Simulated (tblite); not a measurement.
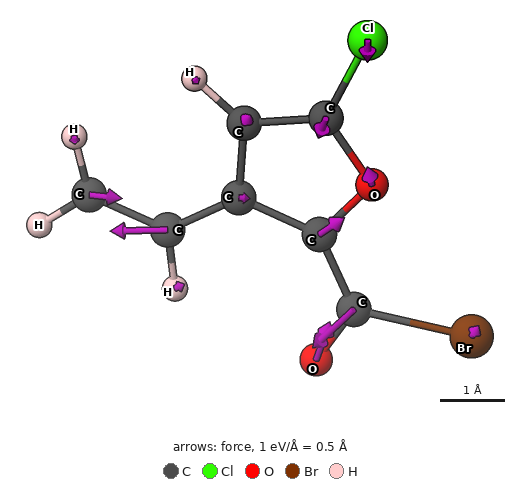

Starting geometry of C₇H₄BrClO₂ with the computed forces as purple arrows. A ball-and-stick model, seen at a tilt.

The calculation used GFN2-xTB geometry optimisation, gas phase (tblite 0.8.0). 

**What follows when this structure is relaxed?**

It isn't relaxed: the largest force vector, on a C atom, is 2.19 eV/Å. The final displacements follow the starting forces only in part (cosine between the two patterns 0.39). The atom that moves furthest after the best rigid fit is the Br atom (0.16 Å). By element the largest moves are Br 0.16 Å, Cl 0.15 Å, C 0.05 Å, H 0.05 Å, O 0.04 Å. Some distances before and after: Br–C 1.926 → 1.970 Å, C–O 1.361 → 1.332 Å, C–O 1.220 → 1.191 Å, C–Cl 1.717 → 1.691 Å. Bond angles that change, for instance: C–C–Br 118.5° → 111.5°, Cl–C–O 123.5° → 117.8°, C–C–H 115.9° → 120.7°. The energy falls by 0.206 eV in 29 geometry steps. The run took 0.23 s on 1 thread of Arm Neoverse V2, with other jobs on the host.
